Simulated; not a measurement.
# What relaxation does to SiO₂ glass

A SiO₂ glass at 2.20 g/cm³. 84 atoms were melted at 5000 K with the pair potential of Pedone and co-workers (2006) and cooled to 300 K at 50 K/ps. After that cell and atoms were relaxed with PBE, which took the density from 2.20 to 2.30 g/cm³. The plots compare the cell that the potential left with the relaxed one, as smoothed shares.

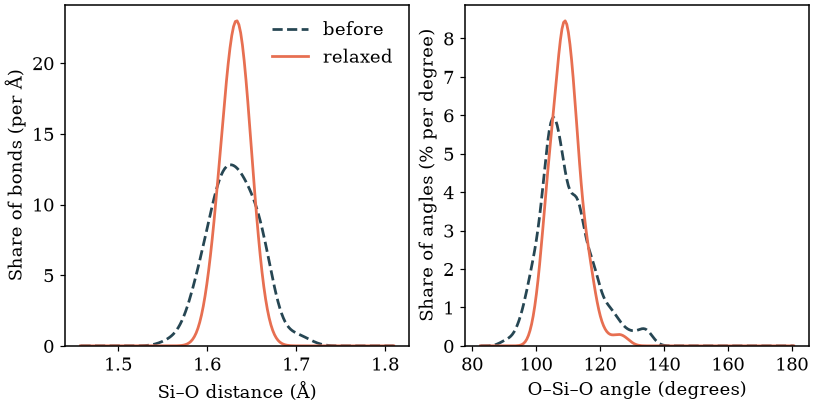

The mean Si–O bond stays at 1.63 Å, and its spread from 0.028 to 0.012 Å. The O–Si–O angles average 109.5° before and 109.5° after, with standard deviations of 8.3° and 4.8°. The relaxation frees 79 meV per atom. No Si atom changes its number of O neighbours.

Values given without a source come from calculations.

Wall times of the underlying runs (PBE, SiO2, 84 atoms, k-mesh 1×1×1, cutoff 420 eV), all on 4 threads of Arm Neoverse V1, shared host:

| run | wall time |
| --- | --- |
| SCF | 8.9 s |
| cell relaxation | 2 min |
